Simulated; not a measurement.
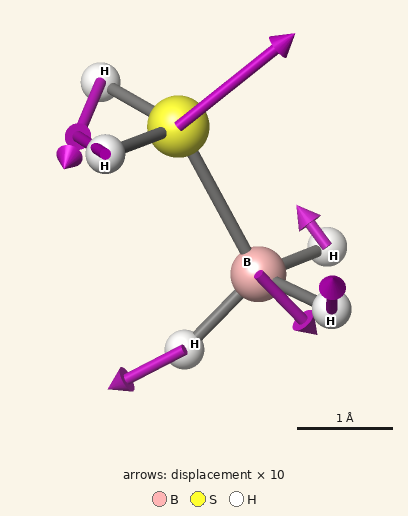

This is a relaxation of BH$_{5}$S (coarse preliminary run). The starting structure is drawn; purple arrows show the displacements, magnified 10 times. The two geometries are superimposed by the best rigid fit.

A ball-and-stick model, seen from a free direction.

The start comes from a force field.

Computed with an electronic-structure code, RKS PBE-D4/def2-SVP. (force threshold 0.03 eV/Å; at most 200 steps)

**What did the optimiser do to the structure, and how much energy did it gain?**

Over 4 accepted moves (5 points after the start) the energy falls by 0.555 eV. The largest force component goes from 2.3 to 0.028 eV/Å. The line search rejected the trial step at point 4 of the run, counted from 0. The S atom moves most after the best rigid fit: 0.16 Å. Largest moves by element: S 0.16 Å, H 0.16 Å, B 0.10 Å. Some distances before and after: B–S 1.847 → 1.986 Å, B–H 1.137 → 1.223 Å, B–H 1.283 → 1.226 Å, H–S 1.397 → 1.368 Å. Bond angles that change, for instance: H–S–H 109.4° → 91.6°, S–B–H 110.3° → 100.0°, H–B–H 105.3° → 113.4°.

Run time: the run behind this (7 atoms in its input) took 4.6 s (wall time) on 2 threads (processor not recorded). The program was a development build.
